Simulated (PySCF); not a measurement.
# NMR shielding calculation, with input and output: CHF₃

The run: NMR shielding calculation of CHF₃ (Methane, trifluoro-). Method and program: GIAO B3LYP/pcSseg-1 NMR shielding, non-relativistic, gas phase (PySCF 2.14.0).

The geometry comes from this level: GFN2-xTB, MD frame at 7500 fs, 800 K. Figures and captions count atoms from 1; the log counts them from 0 in places.

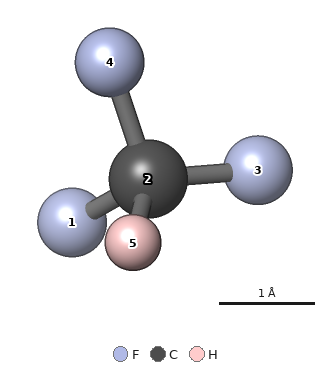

Figure 1. The structure (ball-and-stick view, seen at a tilt; atoms are numbered from 1 in the order of the input). Bond lengths as drawn: C–F 1.31 to 1.32 Å and C–H 1.15 Å.

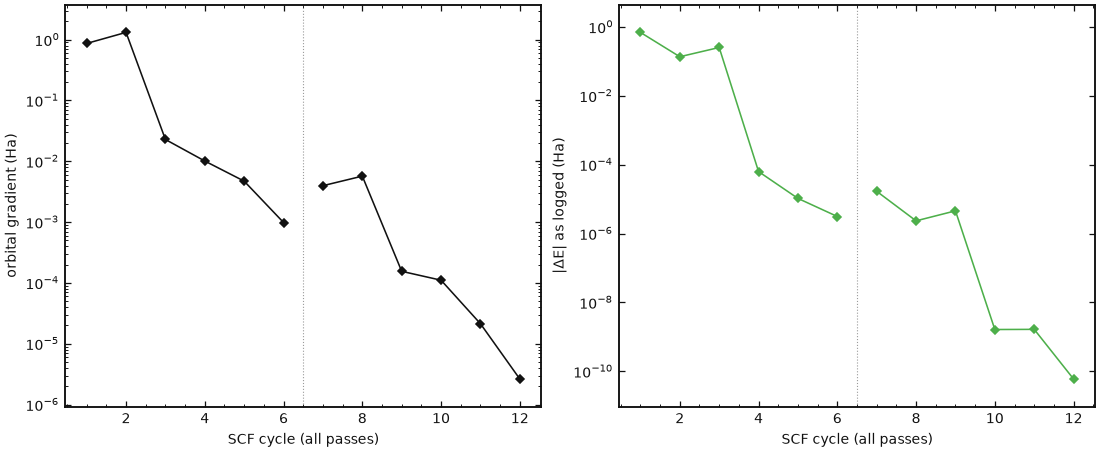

Figure 2. Convergence of the self-consistent field: orbital gradient and size of the energy change against the SCF cycle. The dotted line marks the change from a coarse to the final integration grid. The first 6 cycles use a coarse grid, the final grid takes over at cycle 7, and the field converges after 12 cycles in all.

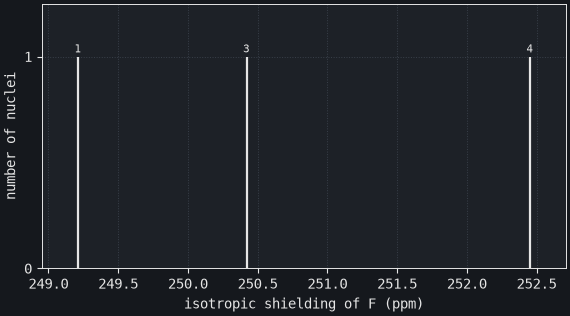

Figure 3. Isotropic shieldings of the fluorine nuclei in this fixed geometry, labelled by atom number; shielding grows to the right, so chemical shift grows to the left. The least shielded is F1 (249.2 ppm), the most shielded F4 (252.5 ppm).

The input that produced these results follows, with the program's output.

**Input**
```
{"job": {"kind": "nmr", "xc": "B3LYP", "basis": "pcSseg-1", "pop": false}, "charge": 0, "multiplicity": 1}
F     -1.869038    -6.054012    -6.881116
C     -0.862034    -5.956472    -6.053368
F     -1.450620    -5.902762    -4.876334
F     -0.278143    -7.126617    -6.117460
H     -0.191624    -5.112045    -6.460560
```

The first line tells a small driver script what to run in PySCF; the rest is the geometry in Å.

Command:
```bash
OMP_NUM_THREADS=1 python <driver script> task.json out
```

**Output**
```
coarse grid: 4968 points
cycle   1  E = -338.0496423610  dE =  6.917e-01  |g| = 8.669e-01  |ddm| = 1.760e+00
cycle   2  E = -337.9137435849  dE =  1.359e-01  |g| = 1.318e+00  |ddm| = 9.051e-01
cycle   3  E = -338.1658476688  dE = -2.521e-01  |g| = 2.286e-02  |ddm| = 5.434e-01
cycle   4  E = -338.1659105724  dE = -6.290e-05  |g| = 1.011e-02  |ddm| = 1.363e-02
cycle   5  E = -338.1659210358  dE = -1.046e-05  |g| = 4.718e-03  |ddm| = 6.180e-03
cycle   6  E = -338.1659241549  dE = -3.119e-06  |g| = 9.851e-04  |ddm| = 2.379e-03
final grid: 51392 points
cycle   7  E = -338.2035638873  dE = -1.680e-05  |g| = 3.975e-03  |ddm| = 7.572e-03
cycle   8  E = -338.2035615557  dE =  2.332e-06  |g| = 5.708e-03  |ddm| = 3.831e-03
cycle   9  E = -338.2035661121  dE = -4.556e-06  |g| = 1.553e-04  |ddm| = 2.276e-03
cycle  10  E = -338.2035661137  dE = -1.631e-09  |g| = 1.109e-04  |ddm| = 1.080e-04
cycle  11  E = -338.2035661153  dE = -1.649e-09  |g| = 2.135e-05  |ddm| = 5.408e-05
cycle  12  E = -338.2035661154  dE = -5.946e-11  |g| = 2.629e-06  |ddm| = 9.816e-06
converged SCF energy = -338.2035661154

GIAO shielding tensors (ppm)
atom      isotropic    diamagn.    paramagn.     s11        s22        s33       span
  0 F      249.211     456.380    -207.168    160.977    250.453    336.204    175.228
  1 C       58.710     227.797    -169.087     46.645     59.629     69.855     23.210
  2 F      250.420     485.404    -234.983    176.182    228.737    346.341    170.159
  3 F      252.452     456.138    -203.686    170.723    245.572    341.061    170.338
  4 H       24.039      26.456      -2.417     20.721     21.930     29.466      8.744
```

**Results in brief**

| quantity | value |
| --- | --- |
| outcome | converged |
| total energy | −338.203566 hartree |
| HOMO | −11.13 eV |
| LUMO | 1.03 eV |
| dipole moment | 1.88 D |
| isotropic shielding, F | 249.2 to 252.5 ppm |
| isotropic shielding, C | 58.7 ppm |
| isotropic shielding, H | 24.0 ppm |
| hardware | 1 CPU thread, shared host |
| wall time | 2.8 s |
| peak memory | 0.35 GiB |

Hardware used: one thread of AMD EPYC 7B13. The machine was shared with other jobs.
